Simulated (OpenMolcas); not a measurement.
Excited-state calculation of CH$_{3}$Na (part 1 of 2)

The run: excited-state calculation of CH$_{3}$Na, SMILES [CH3][Na]. Method and program: CASPT2/ANO-S-VDZP (OpenMolcas 26.06).

The geometry comes from this level: PBE0-D4/def2-TZVP.

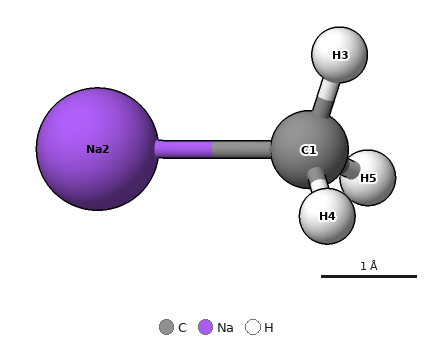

*The input geometry (ball-and-stick view, seen at a tilt; atoms are numbered from 1 in the order of the input). Sticks mark near contacts.*

Bond lengths as drawn: C–H 1.09 Å and C–Na 2.30 Å.

### The input
```
* CH3Na CASPT2

&GATEWAY
  Coord
  5
  bohr
  C     -0.18651597    -0.12585576    -0.38285851
  Na     1.87952160     0.86058128     3.31212298
  H     -0.03817247    -2.15050833    -0.78272456
  H     -2.19208230     0.36452817    -0.24982179
  H      0.63154647     0.91198183    -1.97476380
  Basis = ANO-S-VDZP
  Group = NoSym

&SEWARD

&RASSCF
  FileOrb = $CurrDir/step2.RasOrb
  Spin = 1
  Nactel = 8 0 0
  Inactive = 6
  Ras2 = 11
  CIRoot = 2 2 1
  OrbListing = Nothing
  OrbAppear = Compact

&CASPT2
  XMultistate = all
  IPEA = 0
  Shift = 0.1
  FockType = G1
```

Run on 1 thread of Arm Neoverse N1, 60 GiB of memory available, shared host.

Command:
```bash
export MOLCAS_MEM=1860
pymolcas step7.input > step7.log
```

### What the program printed
```
--- Start Module: gateway ---

                                              &GATEWAY

                       available to each process: 1.9 GB of memory, 1 thread

++    Symmetry information:
      ---------------------

                    Character Table for C1

                             E
                    a        1  x, y, xy, Rz, z, xz, Ry, yz, Rx, I
--

++    Basis set information:
      ----------------------

      Basis set label: C.ANO-S...3S2P1D.

      Electronic valence basis set:
      ------------------
      Associated Effective Charge   6.000000 au
      Associated Actual Charge      6.000000 au
      Nuclear Model: Point charge

      Shell  nPrim  nBasis  Cartesian Spherical Contaminant
         s      10       3        X
         p       6       2        X
         d       3       1                 X

      Basis set label: NA.ANO-S...4S3P1D.

      Electronic valence basis set:
      ------------------
      Associated Effective Charge  11.000000 au
      Associated Actual Charge     11.000000 au
      Nuclear Model: Point charge

      Shell  nPrim  nBasis  Cartesian Spherical Contaminant
         s      13       4        X
         p       8       3        X
         d       3       1                 X

      Basis set label: H.ANO-S...2S1P.

      Electronic valence basis set:
      ------------------
      Associated Effective Charge   1.000000 au
      Associated Actual Charge      1.000000 au
      Nuclear Model: Point charge

      Shell  nPrim  nBasis  Cartesian Spherical Contaminant
         s       7       2        X
         p       3       1        X
--

++    Molecular structure info:
      -------------------------

                    ************************************************
                    **** Cartesian Coordinates / bohr, angstrom ****
                    ************************************************

     Center  Label                x              y              z                     x              y              z
        1      C1              -0.186516      -0.125856      -0.382859             -0.098700      -0.066600      -0.202600
        2      NA2              1.879522       0.860581       3.312123              0.994600       0.455400       1.752700
        3      H3              -0.038172      -2.150508      -0.782725             -0.020200      -1.138000      -0.414200
        4      H4              -2.192082       0.364528      -0.249822             -1.160000       0.192900      -0.132200
        5      H5               0.631546       0.911982      -1.974764              0.334200       0.482600      -1.045000

                    ***************************************
                    *    InterNuclear Distances / bohr    *
                    ***************************************

               1 C1            2 NA2           3 H3            4 H4            5 H5
    1 C1       0.000000
    2 NA2      4.346776        0.000000
    3 H3       2.069086        5.432494        0.000000
    4 H4       2.068930        5.432447        3.353911        0.000000
    5 H5       2.068936        5.432426        3.353853        3.353805        0.000000

                    *******************************************
                    *    InterNuclear Distances / angstrom    *
                    *******************************************

               1 C1            2 NA2           3 H3            4 H4            5 H5
    1 C1       0.000000
    2 NA2      2.300215        0.000000
    3 H3       1.094913        2.874752        0.000000
    4 H4       1.094831        2.874727        1.774813        0.000000
    5 H5       1.094834        2.874716        1.774782        1.774757        0.000000

                    **************************************
                    *    Valence Bond Angles / degree    *
                    **************************************
                          Atom centers                 Phi
                      3 H3       1 C1       4 H4       108.29
                      3 H3       1 C1       5 H5       108.29
                      4 H4       1 C1       5 H5       108.29
--

            Nuclear Potential Energy             30.85268502 au

--- Stop Module: gateway /rc=_RC_ALL_IS_WELL_ ---

--- Start Module: seward ---

                                              &SEWARD

                       available to each process: 1.9 GB of memory, 1 thread

               SEWARD will generate:
                  Multipole Moment integrals up to order  2
                  Kinetic Energy integrals
                  Nuclear Attraction integrals (point charge)
                  One-Electron Hamiltonian integrals
                  Velocity integrals
                  Orbital angular momentum around (  1.0354   0.4576   1.8025 )
                  Velocity quadrupole around (  1.0354   0.4576   1.8025 )
                  Two-Electron Repulsion integrals

                   Integrals are discarded if absolute value <: 1.00E-14
                   Integral cutoff threshold is set to       <: 1.00E-16

            Nuclear Potential Energy             30.85268502 au

      Basis set specifications :
      Symmetry species         a
      Basis functions           47

--- Stop Module: seward /rc=_RC_ALL_IS_WELL_ ---
--- Module seward spent 1 second ---

--- Start Module: rasscf ---

                                              &RASSCF

                       available to each process: 1.9 GB of memory, 1 thread

      Header of the ONEINT file:
      --------------------------

      OrdInt status: non-squared

      Cartesian coordinates in angstrom:
      -----------------------------------------------------
      No.  Label        X            Y            Z
      -----------------------------------------------------
       1   C1        -0.09870000  -0.06660000  -0.20260000
       2   NA2        0.99460000   0.45540000   1.75270000
       3   H3        -0.02020000  -1.13800000  -0.41420000
       4   H4        -1.16000000   0.19290000  -0.13220000
       5   H5         0.33420000   0.48260000  -1.04500000
      -----------------------------------------------------
      Nuclear repulsion energy =   30.85268502

++    Wave function specifications:
      -----------------------------

      Number of closed shell electrons          12
      Number of electrons in active shells       8
      Max number of holes in RAS1 space          0
      Max nr of electrons in RAS3 space          0
      Number of inactive orbitals                6
      Number of active orbitals                 11
      Number of secondary orbitals              30
      Spin quantum number                      0.0
      State symmetry                             1
--

++    Orbital specifications:
      -----------------------

      Symmetry species                           1
                                                 a
      Frozen orbitals                            0
      Inactive orbitals                          6
      Active orbitals                           11
      RAS1 orbitals                              0
      RAS2 orbitals                             11
      RAS3 orbitals                              0
      Secondary orbitals                        30
      Deleted orbitals                           0
      Number of basis functions                 47
--

++    CI expansion specifications:
      ----------------------------

      Number of CSFs                         32670
      Number of spin combinations            54615
      Number of determinants                108900
      Number of root(s) required                 2
      Root chosen for geometry opt.              2
      CI roots used                              1     2
      weights                                0.500 0.500
      highest root included in the CI            2
      max. size of the explicit Hamiltonian    200
--

++    Optimization specifications:
      ----------------------------

      RASSCF algorithm: Conventional
      Maximum number of macro iterations       200
      Maximum number of SX iterations          100
      Threshold for RASSCF energy            1.000E-08
      Threshold for max MO rotation          1.000E-01
      Threshold for max BLB element          1.000E-04
      Level shift parameter                  5.000E-01
      Make Quasi-Newton update
--

      The MO-coefficients are taken from the file:
      step2.RasOrb
      Title: RASSCF average (pseudo-natural) orbitals

      Total molecular charge    0.00

      ************************************************************************************************************************
      *                                            Wave function control section                                             *
      ************************************************************************************************************************

                                         RASSCF iterations: Energy and convergence statistics
                                         ----------------------------------------------------

          iter iter root      energy       change     param      element    value   shift minimum  type update hh:mm:ss
 Nr of preliminary CI iterations:   5
        1   1    4    0  -201.49000931    0.00E+00   2.59E-04   10  23 1  4.54E-05   0.28   0.00    SX    NO    0:00:01
        2   1    4    0  -201.49000935   -3.34E-08* -1.30E-04   10  23 1  2.65E-05   0.28   0.00    SX    NO    0:00:00
        3   1    4    0  -201.49000935   -5.73E-09  -7.07E-05   10  23 1  1.53E-05   0.28   0.00    SX    NO    0:00:00
        4   6    4    0  -201.49001074   -1.39E-06*  1.49E-04    9  46 1  2.79E-05   0.28   0.00    SX    NO    0:00:00
        5   3    4    0  -201.49001076   -1.63E-08* -1.90E-04   10  23 1 -1.88E-05   0.28   1.84    QN   YES    0:00:00
        6   3    4    0  -201.49001077   -6.57E-09  -7.10E-05   10  23 1 -9.33E-06   0.28   1.16    QN   YES    0:00:00
      Convergence after  6 iterations
        7   1    4    0  -201.49001077   -6.97E-10  -7.10E-05    9  37 1 -3.05E-06   0.28   1.16    QN   YES    0:00:00

      ************************************************************************************************************************
                                                      Wave function printout:
                       occupation of active orbitals, and spin coupling of open shells (u,d: Spin up or down)
      ************************************************************************************************************************

      Note: transformation to natural orbitals
      has been made, which may change the order of the CSFs.

      printout of CI-coefficients larger than  0.05 for root  1
      energy=    -201.533680
      conf/sym  11111111111     Coeff  Weight
             1  22220000000  -0.86782 0.75312
             2  222ud000000   0.42539 0.18095
            18  222u000d000  -0.08565 0.00734
            42  2220u00d000  -0.07118 0.00507
           261  22200002000   0.06982 0.00487
           349  22020000200   0.05482 0.00301
           400  u2d20000u0d  -0.05021 0.00252
           417  20220000020   0.05480 0.00300
           443  ud2200000ud  -0.05022 0.00252

      printout of CI-coefficients larger than  0.05 for root  2
      energy=    -201.446342
      conf/sym  11111111111     Coeff  Weight
             1  22220000000  -0.42526 0.18084
             2  222ud000000  -0.86898 0.75513
            42  2220u00d000   0.10037 0.01008
           538  220ud000200   0.05771 0.00333
           589  u2dud000u0d  -0.05122 0.00262
           606  202ud000020   0.05770 0.00333
           632  ud2ud0000ud  -0.05122 0.00262

      Natural orbitals and occupation numbers for root  1
      sym 1:   1.981809   1.968380   1.968377   1.932685   0.062824   0.006910   0.006910   0.002234   0.024875   0.024871
               0.020124

      Natural orbitals and occupation numbers for root  2
      sym 1:   1.981007   1.967642   1.967639   1.548530   0.441383   0.006980   0.006980   0.009105   0.025549   0.025545
               0.019640

      ************************************************************************************************************************
      *                                                    Final results                                                     *
      ************************************************************************************************************************

++    Final optimization conditions:
      ------------------------------

      Average CI energy                            -201.49001077
      RASSCF energy for state  2                   -201.44634171
      Super-CI energy                                -0.00000000
      RASSCF energy change                            0.00000000
      Max change in MO coefficients               4.232E-05
      Max non-diagonal density matrix element    -7.102E-05
      Maximum BLB matrix element                 -3.051E-06
      (orbital pair   9,  37 in symmetry   1)
      Norm of electronic gradient            3.557E-02
--

      Final state energy(ies):
      ------------------------

::    RASSCF root number  1 Total energy:   -201.53367982
::    RASSCF root number  2 Total energy:   -201.44634171
      Von Neumann Entropy (Root   1) =  0.55452

      Mulliken population analysis for root number:  1
      -----------------------------------------------

++    Molecular charges:
      ------------------

      Mulliken charges per centre
      ---------------------------

                C1      NA2     H3      H4      H5
      Total    6.6178 10.5926  0.9299  0.9298  0.9299

      N-E     -0.6178  0.4074  0.0701  0.0702  0.0701

      Total electronic charge=   20.000000

      Total            charge=   -0.000000
--

      Expectation values of various properties for root number:  1
      -----------------------------------------------------------

++    Molecular properties:
      ---------------------

      Charge (e):
                      =   -0.0000
      Dipole Moment (debye):
      Origin of the operator (angstrom)=    0.5479    0.2421    0.9539
                   X=  2.5370E+00               Y=  1.2114E+00               Z=  4.5373E+00           Total=  5.3377E+00
      Quadrupole Moment (debye*angstrom):
      Origin of the operator (angstrom)=    0.5479    0.2421    0.9539
                  XX= -1.5439E+01              XY=  5.6915E-03              XZ=  2.1644E-02              YY= -1.5448E+01
                  YZ=  1.0254E-02              ZZ= -1.5412E+01
      In traceless form (debye*angstrom)
                  XX= -8.5071E-03              XY=  8.5373E-03              XZ=  3.2466E-02              YY= -2.2836E-02
                  YZ=  1.5382E-02              ZZ=  3.1343E-02
--

      LoProp population analysis for root number:  1
      -----------------------------------------------

++    LoProp analysis:
      ----------------

++    Static properties:
      ------------------

      LoProp Charges per center

                   C1       NA2      H3       H4       H5
      Nuclear      6.0000  11.0000   1.0000   1.0000   1.0000
      Electronic  -6.8300 -10.4670  -0.9010  -0.9010  -0.9010

      Total       -0.8300   0.5330   0.0990   0.0990   0.0990
--

      Natural Bond Order analysis for root number:  1
```

Time and hardware: the OpenMolcas run behind this (5 atoms in its input) took 1.7 min (wall time) on one thread of Arm Neoverse N1. The machine was shared with other jobs.
